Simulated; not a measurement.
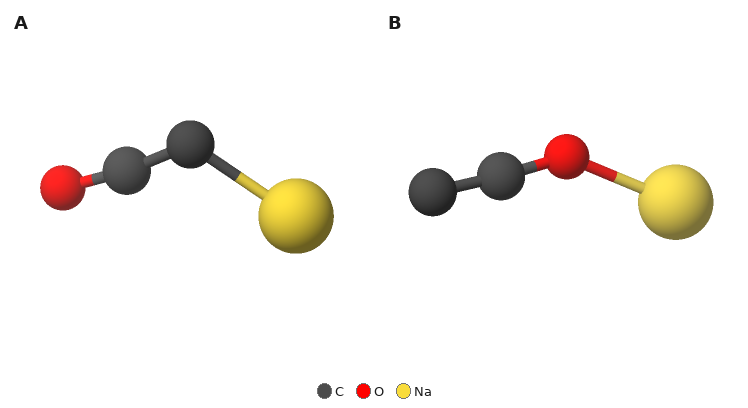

2 stationary structures of one formula. Charge −1, singlet. Geometries: PBE-D4/def2-SVPD. Electronic energies: PBE-D4/def2-SVPD, without zero-point energy. No frequency run is at hand to confirm each as a minimum.

Which structure is the most stable?

A is lowest (Cs); B lies 23.9 kcal/mol above it.

Cost: of two timed runs behind this (inputs of 4 atoms), the shorter took 26 s of wall time and the longer 33 s, on 2 threads of Arm Neoverse V1. The hosts were shared with other jobs. The program was a development build.
